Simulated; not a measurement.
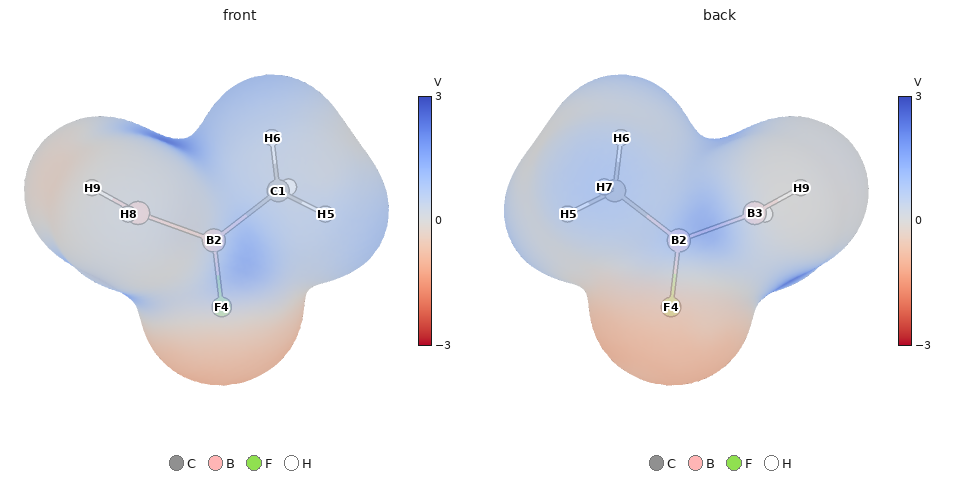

Figure 1: CH$_{5}$B$_{2}$F (SMILES BB(C)F). The molecular electrostatic potential painted on the density surface at 0.002 e/bohr³, seen from the front and from behind; the colour scale runs from red (negative) to blue (positive).

Geometry: B3LYP-D3(BJ)/def2-SVP.

Theory: isolated molecule in a Gaussian basis; Kohn-Sham density functional theory, functional PBE0.

```xyz
9

C    -2.4430    1.1155    0.2179
B    -1.0385    1.3223   -0.4622
B     0.0892    0.0751   -0.6310
F    -0.7685    2.5556   -0.9212
H    -2.5906    1.8719    1.0097
H    -2.6114    0.1173    0.6497
H    -3.2301    1.2987   -0.5373
H     0.9094   -0.1658    0.2250
H     0.0815   -0.6749   -1.5800
```

Q: Describe the electrostatic potential map.

A: The most negative region (about −0.9 V) lies over F4, the most positive (about +2.1 V) over B3.

Q: What dipole moment does the calculation give?

A: Its dipole moment is 1.18 D.

Timing: the run behind this (9 atoms in its input) took 3.6 s of wall time on 2 threads of Arm Neoverse V1. The host was shared, so the time is rough. The program was a development build.
